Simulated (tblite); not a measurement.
## B2H3F: property calculation

System: B2H3F, SMILES BBF.
Method: GFN2-xTB, R-SCC (tblite 0.8.0).

The geometry: force field.

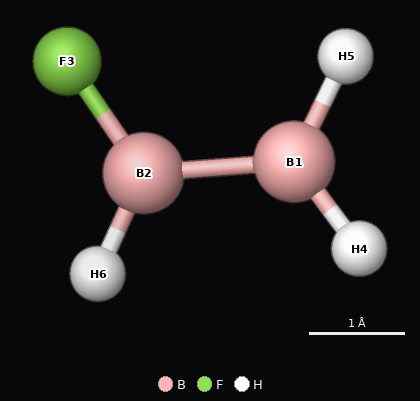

*The input geometry (ball-and-stick view, seen at a tilt; atoms are numbered from 1 in the order of the input).*

Bond lengths as drawn: B–B 1.61 Å, B–F 1.43 Å and B–H 1.15 to 1.24 Å.

### Key numbers

```json
{"quantity": "outcome", "value": "converged"}
{"quantity": "total energy", "value": "−8.713803 hartree"}
{"quantity": "basis functions", "value": "15"}
{"quantity": "largest force", "value": "2.931 eV/Å"}
{"quantity": "HOMO", "value": "−10.97 eV"}
{"quantity": "LUMO", "value": "−9.17 eV"}
{"quantity": "dipole moment", "value": "1.43 D"}
{"quantity": "hardware", "value": "1 thread of Arm Neoverse V1, 24 GiB of memory available, shared host"}
{"quantity": "peak memory", "value": "0.039 GiB"}
```

### The input (calc.py)
```python
# GFN2-xTB single point with population analysis
import json
import numpy as np
from tblite.interface import Calculator

symbols = ["B", "B", "F", "H", "H", "H"]
numbers = np.array([5, 5, 9, 1, 1, 1])
positions = np.array([  # bohr
    [-0.768741, 0.274766, -1.300132],
    [0.792929, -0.498132, 1.188260],
    [1.257046, 1.322808, 3.136945],
    [-1.144040, -1.103411, -2.942115],
    [-1.617039, 2.436802, -1.535591],
    [1.559402, -2.553965, 1.365516],
])

xtb = Calculator("GFN2-xTB", numbers, positions, charge=0, uhf=0)
xtb.add("bond-orders")
xtb.add("molecular-multipoles")
sp = xtb.singlepoint()

thr = 0.3
print(f"Energy: {sp.get('energy'):.8f} Eh")
eps = np.atleast_2d(sp.get("orbital-energies")) * 27.211386
occ = np.atleast_2d(sp.get("orbital-occupations"))
filled = occ.sum(axis=0) if eps.shape[0] == 1 else occ[0]
homo = np.nonzero(filled > 0.5)[0].max()
print(f"HOMO {eps[0, homo]:.4f} eV")
if homo + 1 < eps.shape[1]:
    print(f"LUMO {eps[0, homo + 1]:.4f} eV, gap {eps[0, homo + 1] - eps[0, homo]:.4f} eV")
mu = sp.get("dipole") * 2.541746
print(f"Dipole moment: {np.linalg.norm(mu):.4f} D, components " + " ".join(f"{c:.4f}" for c in mu))
q = sp.get("charges")
print("atom     charge    atomic energy/Eh")
for i, (s, e) in enumerate(zip(symbols, sp.get("energies"))):
    print(f"{s:<2}{i + 1:<3} {q[i]:9.4f} {e:14.6f}")
bo = sp.get("bond-orders")
bo = bo[..., 0] if bo.ndim == 3 else bo
print("Bond orders above {}:".format(thr))
for i in range(len(symbols)):
    for k in range(i):
        if bo[i, k] > thr:
            print(f"  {symbols[k]}{k + 1}-{symbols[i]}{i + 1}  {bo[i, k]:.3f}")
print("traceless quadrupole (xx xy yy xz yz zz, e bohr^2):", np.round(sp.get("quadrupole"), 4))
out = {k: np.asarray(sp.get(k)).tolist() for k in ("energy", "gradient", "charges", "dipole", "orbital-energies", "orbital-occupations", "bond-orders", "energies", "quadrupole")}
out.update(symbols=symbols, positions=(positions * 0.529177210903).tolist())
json.dump(out, open("results.json", "w"))
```

Command:
```bash
python calc.py
```

### What the program printed
```
------------------------------------------------------------
  cycle        total energy    energy error   density error
------------------------------------------------------------
      1     -8.595649115834  -8.6454867E+00   4.8839666E-01
      2     -8.701972555900  -1.0632344E-01   3.0759799E-01
      3     -8.695380760066   6.5917958E-03   8.2808167E-02
      4     -8.711079760975  -1.5699001E-02   2.6451111E-02
      5     -8.713719420066  -2.6396591E-03   9.8773959E-03
      6     -8.713779189501  -5.9769435E-05   3.5148098E-03
      7     -8.713773541413   5.6480888E-06   2.6062419E-03
      8     -8.713803104682  -2.9563270E-05   2.0803871E-04
      9     -8.713802364428   7.4025393E-07   4.2764742E-04
     10     -8.713803127986  -7.6355753E-07   1.7384743E-05
------------------------------------------------------------

 total:                                   0.002 sec
Energy: -8.71380313 Eh
HOMO -10.9680 eV
LUMO -9.1675 eV, gap 1.8005 eV
Dipole moment: 1.4285 D, components -0.2355 -0.9913 -1.0013
atom     charge    atomic energy/Eh
B 1      0.1832      -1.188590
B 2      0.3168      -1.226348
F 3     -0.2790      -4.781091
H 4     -0.0723      -0.507292
H 5     -0.0766      -0.506890
H 6     -0.0720      -0.503592
Bond orders above 0.3:
  B1-B2  1.002
  B2-F3  1.110
  B1-H4  0.987
  B1-H5  0.985
  B2-H6  0.973
traceless quadrupole (xx xy yy xz yz zz, e bohr^2): [ 3.0595 -0.3582 -0.5477 -4.5719 -4.1722 -2.5118]
```

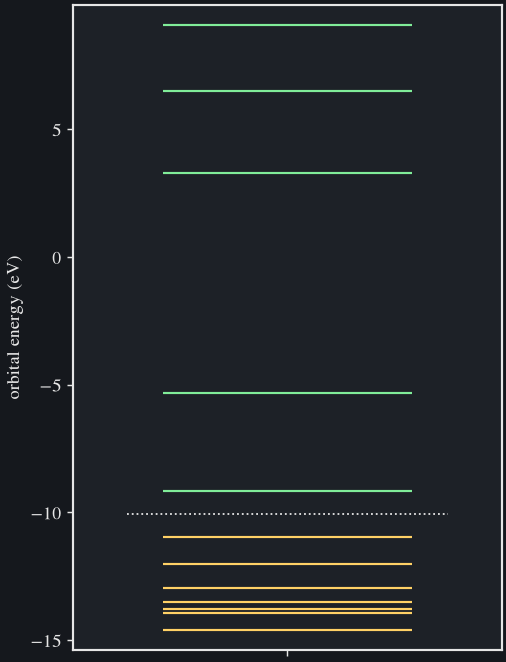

*Orbital energies near the frontier; the dotted line parts filled from empty levels, and levels within 0.02 eV of each other stand side by side.*

Highest filled −10.97 eV, lowest empty −9.17 eV, 1.80 eV apart.

Run time: the tblite run behind this (6 atoms in its input) took 0.14 s on one thread of Arm Neoverse V1. The machine was shared with other jobs, which can slow a run.
